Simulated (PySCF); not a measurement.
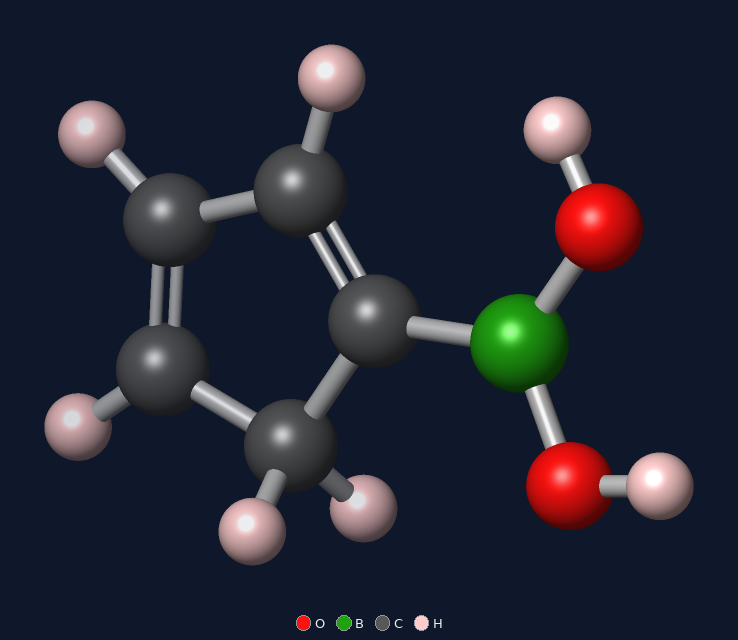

The picture shows a molecular structure as a ball-and-stick model.

The computed structure is the end point of a PBE0-D3(BJ)/def2-SVP optimisation. No frequency run is at hand to confirm it as a minimum.

**What is the molecular formula?**

C₅H₇BO₂, 15 atoms: 5 carbon, 7 hydrogen, 1 boron and 2 oxygen.

**Name functional groups in it.**

Among them: alkene.

**Describe its rings.**

Independent rings (smallest set): 1 of 5 members.

The parts below concern this one geometry. Atoms keep their numbers from picture to picture.

**Charges**

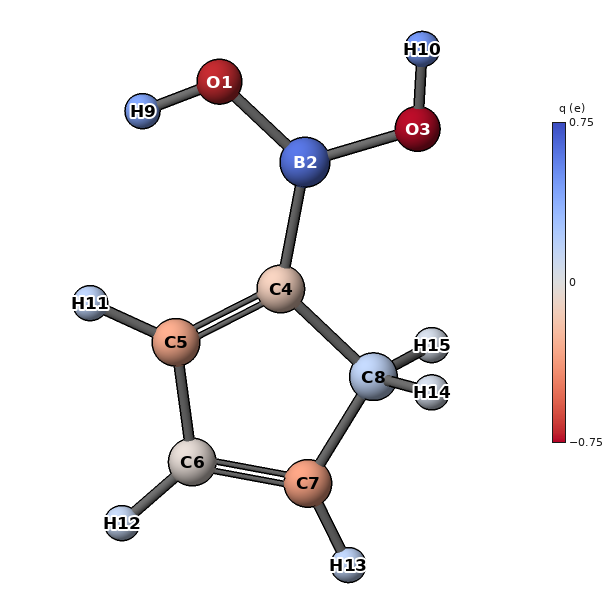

Atoms are coloured by their ESP-fitted charges. No frequency run is at hand to confirm it as a minimum. Level of theory: PBE0/pcSseg-1, gas phase (PySCF 2.14.0).

Give the ESP-fitted charges atom by atom.

```tsv
atom	value (e)
O1	−0.69
B2	0.61
O3	−0.73
C4	−0.13
C5	−0.31
C6	−0.04
C7	−0.34
C8	0.16
H9	0.42
H10	0.48
H11	0.17
H12	0.13
H13	0.16
H14	0.06
H15	0.06
```

**Spin–spin coupling**

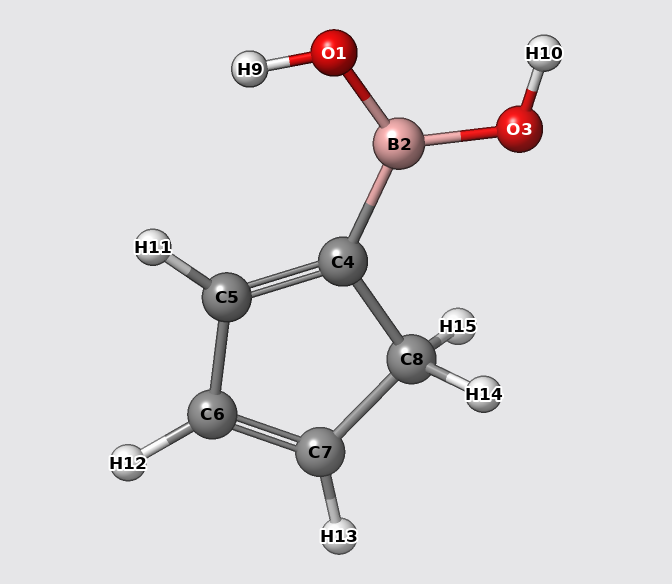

No frequency run is at hand to confirm it as a minimum. Method: B3LYP/pcJ-1 indirect spin-spin coupling, non-relativistic, gas phase (PySCF 2.14.0). Isotopes: 11B, 13C, 1H, 17O.

Give the spin–spin coupling constants of these pairs, with the number of bonds between them: O1/B2, B2/C4, B2/O3, B2/C5, B2/H9, B2/H10, B2/C8, B2/H11, B2/H14, B2/C7, B2/H15, B2/C6.

```json
{"pair": "O1, B2", "bonds apart": "1", "J (Hz)": "−9.1"}
{"pair": "B2, C4", "bonds apart": "1", "J (Hz)": "93.8"}
{"pair": "B2, O3", "bonds apart": "1", "J (Hz)": "−8.5"}
{"pair": "B2, C5", "bonds apart": "2", "J (Hz)": "4.7"}
{"pair": "B2, H9", "bonds apart": "2", "J (Hz)": "−2.0"}
{"pair": "B2, H10", "bonds apart": "2", "J (Hz)": "−5.4"}
{"pair": "B2, C8", "bonds apart": "2", "J (Hz)": "4.1"}
{"pair": "B2, H11", "bonds apart": "3", "J (Hz)": "3.2"}
{"pair": "B2, H14", "bonds apart": "3", "J (Hz)": "0.7"}
{"pair": "B2, C7", "bonds apart": "3", "J (Hz)": "3.4"}
{"pair": "B2, H15", "bonds apart": "3", "J (Hz)": "0.7"}
{"pair": "B2, C6", "bonds apart": "3", "J (Hz)": "5.9"}
```

**NMR shielding**

The questions are on isotropic NMR shieldings of the H atoms. No frequency run is at hand to confirm it as a minimum. Properties computed with GIAO PBE0/pcSseg-1 NMR shielding, non-relativistic, IEF-PCM benzene (PySCF 2.14.0).

**Which H atom is the most shielded (lowest chemical shift)?**

H14, H15 (27.85 to 27.87 ppm).

**Which H atom is the least shielded (highest chemical shift)?**

H11 (24.06 ppm).

**How wide is the range of H shifts?**

3.81 ppm.

Give the isotropic NMR shieldings of the H atoms atom by atom.

| atom | σ (ppm) |
| --- | --- |
| H9 | 26.81 |
| H10 | 27.30 |
| H11 | 24.06 |
| H12 | 24.39 |
| H13 | 24.11 |
| H14 | 27.85 |
| H15 | 27.87 |

**Electronic properties**

No frequency run is at hand to confirm it as a minimum. Method: PBE0/pcSseg-1 in benzene (IEF-PCM) (PySCF 2.14.0).

**Estimate the HOMO energy (Kohn–Sham orbital).**

−6.52 eV.

**What is the LUMO energy (Kohn–Sham orbital)?**

−1.08 eV.

**Estimate the dipole moment.**

1.13 D.

Wall time of the runs with 15 atoms in the input: PBE0/pcSseg-1 NMR shielding (2 runs), 40 to 42 s each; PBE0-D3(BJ)/def2-SVP geometry optimisation, 2 min; B3LYP/pcJ-1 indirect spin-spin coupling, 2.1 min. They ran on one thread of Arm Neoverse N1. Each time covers all that its run computed. The hosts were shared with other jobs.
